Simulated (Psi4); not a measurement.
# Single-point calculation of BH2O (charge +1)

System: BH2O, charge +1.
Method: SVWN-RPA/def2-SVP, RKS (Psi4 1.11).

The geometry was optimised with SVWN-RPA/def2-SVP.

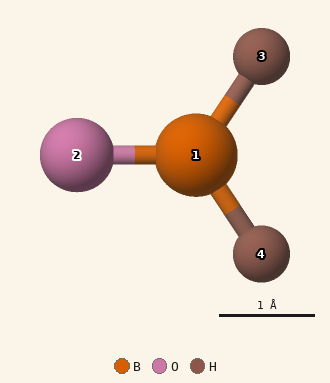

**Figure 1.** The structure (ball-and-stick view, seen on its broad side; atoms are numbered from 1 in the order of the input). Bond lengths as drawn: B–H 1.25 Å and B–O 1.26 Å.

**Key numbers**

```tsv
quantity	value
outcome	converged
total energy	−100.170441 hartree
basis functions	38
HOMO	−18.54 eV
LUMO	−16.49 eV
hardware	1 thread of AMD EPYC (Zen 3), 64 GiB of memory available, shared host
wall time	6.3 s
peak memory	0.21 GiB
```

**Input (input.inp)**
```
memory 1600 mb

molecule geom {
  1 1
  B      0.024236    -0.085294    -0.044477
  O      0.992792    -0.317512     0.719947
  H     -1.125508    -0.533667     0.141190
  H      0.108919     0.618798    -1.071692
  units angstrom
}

set basis def2-SVP

E, wfn = energy('svwn', return_wfn=True)
```

Command:
```bash
psi4 -i input.inp -o input.out -n 1
```

**What the program printed**
```
Psi4 1.11 release

   => Loading Basis Set <=

    Name: DEF2-SVP
    Role: ORBITAL
    Keyword: BASIS

         ---------------------------------------------------------
                                   SCF
                              RKS Reference
                        1 Threads,   1525 MiB Core
         ---------------------------------------------------------

  ==> Geometry <==

    Molecular point group: c1
    Full point group: C1

    Geometry (in Angstrom), charge = 1, multiplicity = 1:

       Center              X                  Y                   Z               Mass
    ------------   -----------------  -----------------  -----------------  -----------------
         B           -0.496851824827     0.119111045930    -0.392102495830    11.009305360000
         O            0.471704175173    -0.113106954070     0.372321504170    15.994914619570
         H           -1.646595824827    -0.329261954070    -0.206435495830     1.007825032230
         H           -0.412168824827     0.823203045930    -1.419317495830     1.007825032230

  Running in c1 symmetry.

  Rotational constants: A =      7.73837  B =      1.19236  C =      1.03316 [cm^-1]
  Rotational constants: A = 231990.36138  B =  35745.92235  C =  30973.42409 [MHz]
  Nuclear repulsion =   25.190708745112634

  Charge       = 1
  Multiplicity = 1
  Electrons    = 14
  Nalpha       = 7
  Nbeta        = 7

  ==> Algorithm <==

  SCF Algorithm Type is DF.
  DIIS enabled.
  MOM disabled.
  Fractional occupation disabled.
  Guess Type is SAD.
  Energy threshold   = 1.00e-06
  Density threshold  = 1.00e-06
  Integral threshold = 1.00e-12

  ==> Primary Basis <==

  Basis Set: DEF2-SVP
    Blend: DEF2-SVP
    Number of shells: 18
    Number of basis functions: 38
    Number of Cartesian functions: 40
    Spherical Harmonics?: true
    Max angular momentum: 2

  ==> DFT Potential <==

   => LibXC <=

    Version 7.1.2

   => Composite Functional: SVWN <=

    Slater exchange
    Vosko, Wilk & Nusair (VWN5_RPA)

    Deriv               =              1
    GGA                 =          FALSE
    Meta                =          FALSE

    Exchange Hybrid     =          FALSE
    MP2 Hybrid          =          FALSE

   => Exchange Functionals <=

    1.0000         XC_LDA_X

   => Correlation Functionals <=

    1.0000   XC_LDA_C_VWN_RPA

   => LibXC Density Thresholds  <==

    XC_LDA_C_VWN_RPA:  1.00E-15
    XC_LDA_X:  1.00E-15

   => Molecular Quadrature <=

    Radial Scheme          =       TREUTLER
    Pruning Scheme         =           NONE
    Nuclear Scheme         =       TREUTLER

    Blocking Scheme        =         OCTREE
    BS radius alpha        =              1
    Pruning alpha          =              1
    Radial Points          =             75
    Spherical Points       =            302
    Total Points           =          87478
    Total Blocks           =            699
    Max Points             =            256
    Max Functions          =             38
    Weights Tolerance      =       1.00E-15

   => Loading Basis Set <=

    Name: (DEF2-SVP AUX)
    Role: JKFIT
    Keyword: DF_BASIS_SCF

  ==> Integral Setup <==

  DFHelper Memory: AOs need 0.003 GiB; user supplied 1.095 GiB.
  SCF_SUBTYPE=INCORE selected. In-core MEM_DF algorithm will be used.
  Using in-core AOs.

  ==> MemDFJK: Density-Fitted J/K Matrices <==

    J tasked:                   Yes
    K tasked:                    No
    wK tasked:                   No
    Memory [MiB]:              1121
    Algorithm:                 Core
    Schwarz Cutoff:           1E-12
    Mask sparsity (%):       0.0000
    Fitting Condition:        1E-10

   => Auxiliary Basis Set <=

  Basis Set: (DEF2-SVP AUX)
    Blend: DEF2-UNIVERSAL-JKFIT
    Number of shells: 62
    Number of basis functions: 188
    Number of Cartesian functions: 222
    Spherical Harmonics?: true
    Max angular momentum: 4

  Cached 100.0% of DFT collocation blocks in 0.023 [GiB].

  Minimum eigenvalue in the overlap matrix is 2.1547333035E-02.
  Reciprocal condition number of the overlap matrix is 5.3201520413E-03.
    Using symmetric orthogonalization.

  ==> Pre-Iterations <==

  SCF Guess: Superposition of Atomic Densities via on-the-fly atomic UHF (no occupation information).

   -------------------------
    Irrep   Nso     Nmo
   -------------------------
     A         38      38
   -------------------------
    Total      38      38
   -------------------------

  ==> Iterations <==

                           Total Energy        Delta E     RMS |[F,P]|

   @DF-RKS iter SAD:  -100.13081751320038   -1.00131e+02   0.00000e+00
   @DF-RKS iter   1:  -100.11638089020842    1.44366e-02   8.98749e-03 ADIIS/DIIS
   @DF-RKS iter   2:   -99.46500169447106    6.51379e-01   2.92969e-02 ADIIS/DIIS
   @DF-RKS iter   3:  -100.16074383892737   -6.95742e-01   3.41360e-03 ADIIS/DIIS
   @DF-RKS iter   4:  -100.17027025848526   -9.52642e-03   4.53333e-04 ADIIS/DIIS
   @DF-RKS iter   5:  -100.17029587743251   -2.56189e-05   3.99598e-04 ADIIS/DIIS
   @DF-RKS iter   6:  -100.17044093224349   -1.45055e-04   1.34617e-05 DIIS
   @DF-RKS iter   7:  -100.17044100758763   -7.53441e-08   8.01133e-06 DIIS
   @DF-RKS iter   8:  -100.17044110930073   -1.01713e-07   1.84339e-06 DIIS
   @DF-RKS iter   9:  -100.17044111214510   -2.84437e-09   5.36156e-08 DIIS
  Energy and wave function converged.

  ==> Post-Iterations <==

   Electrons on quadrature grid:
      Ntotal   =   13.9999990068 ; deviation = -9.932e-07

    Orbital Energies [Eh]
    ---------------------

    Doubly Occupied:

       1A    -19.043998     2A     -6.824978     3A     -1.259017
       4A     -0.800173     5A     -0.746936     6A     -0.717401
       7A     -0.681253

    Virtual:

       8A     -0.606099     9A     -0.373441    10A     -0.193710
      11A     -0.176113    12A     -0.134605    13A     -0.086741
      14A     -0.041079    15A     -0.009533    16A      0.190244
      17A      0.244895    18A      0.289969    19A      0.491678
      20A      0.505320    21A      0.575635    22A      0.706725
      23A      0.713827    24A      0.792529    25A      0.843821
      26A      0.929869    27A      1.067415    28A      1.204529
      29A      1.277371    30A      1.317736    31A      1.751060
      32A      1.890687    33A      1.953751    34A      2.196542
      35A      2.287976    36A      2.563432    37A      2.799409
      38A      2.961046

    Final Occupation by Irrep:
              A
    DOCC [     7 ]
    NA   [     7 ]
    NB   [     7 ]

  @DF-RKS Final Energy:  -100.17044111214510

   => Energetics <=

    Nuclear Repulsion Energy =             25.1907087451126337
    One-Electron Energy =                -182.0801949971311160
    Two-Electron Energy =                  69.0437452199659418
    DFT Exchange-Correlation Energy =     -12.3247000800925512
    Empirical Dispersion Energy =           0.0000000000000000
    VV10 Nonlocal Energy =                  0.0000000000000000
    Total Energy =                       -100.1704411121450988

Computation Completed

Properties will be evaluated at   0.000000,   0.000000,   0.000000 [a0]

Properties computed using the SCF density matrix

 Multipole Moments:

 ------------------------------------------------------------------------------------
     Multipole            Electronic (a.u.)      Nuclear  (a.u.)        Total (a.u.)
 ------------------------------------------------------------------------------------

 L = 1.  Multiply by 2.5417464519 to convert [e a0] to [Debye]
 Dipole X            :          0.0281360           -1.4539371           -1.4258011
 Dipole Y            :         -0.0066896            0.3489203            0.3422307
 Dipole Z            :          0.0223655           -1.1483742           -1.1260087
 Magnitude           :                                                    1.8487634

 ------------------------------------------------------------------------------------

	total time  =          3 seconds =       0.05 minutes

    Psi4 run time: 0:00:03.03
```

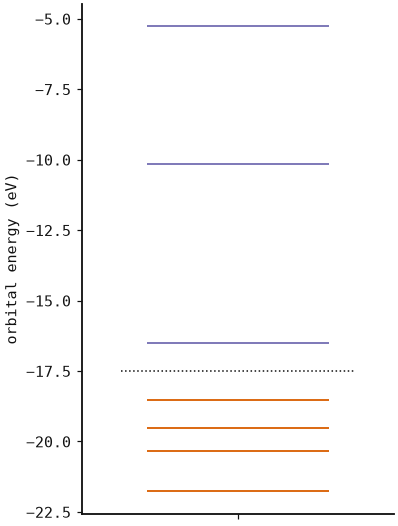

**Figure 2.** Orbital energies near the frontier; the dotted line parts filled from empty levels, and levels within 0.02 eV of each other stand side by side. Highest filled −18.54 eV, lowest empty −16.49 eV, 2.05 eV apart.
